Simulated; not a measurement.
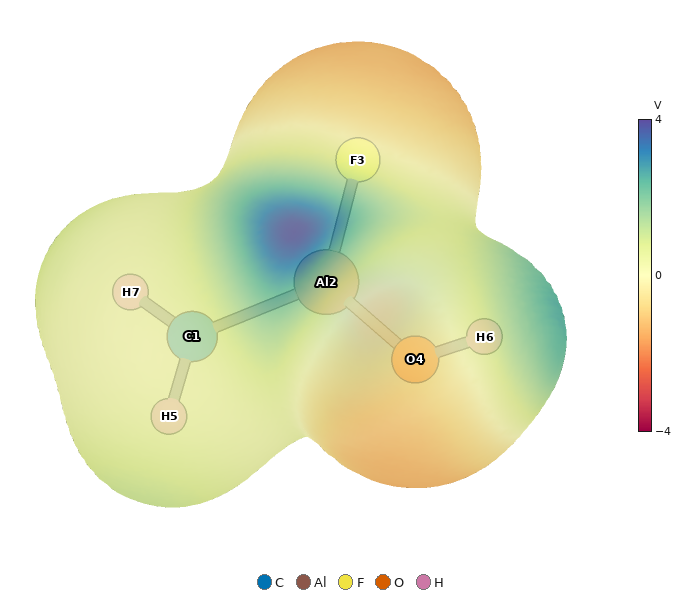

*CH$_{3}$AlFO (SMILES [CH2][Al]([OH])[F]) (doublet). The molecular electrostatic potential painted on the density surface at 0.002 e/bohr³, seen at a tilt; the colour scale runs from red (negative) to blue (positive).*

Geometry: BLYP-D3(BJ)/def2-SVP.

Level of theory: isolated molecule in a Gaussian basis; Kohn-Sham density functional theory, functional PBE0.

```xyz
7

C    -1.5982    0.1184   -0.2872
Al   -0.0994    0.5486    0.8324
F    -0.3154    1.0011    2.4376
O     1.4846    0.4695    0.1838
H    -1.4926   -0.1822   -1.3452
H     2.2836    0.6745    0.6976
H    -2.6501    0.1431    0.0492
```

Which sites attract a positive test charge, and which a negative one?

A positive charge is drawn to the negative regions and a negative charge to the positive ones. The most negative region (about −1.4 V) lies over F3 and O4, the most positive (about +3.8 V) over Al2.

How polar is the molecule by this calculation?

Its dipole moment is 0.79 D.

Run time: the run behind this (7 atoms in its input) took 21 s on one thread of Intel Xeon at 2.5 GHz (Skylake/Cascade Lake). Command: `dft run input.yaml --threads 1 --pin off --max-ram 2610MiB --events-out events.jsonl --progress --plain --runs-dir runs`. The host was shared with other jobs. The program was a development build.
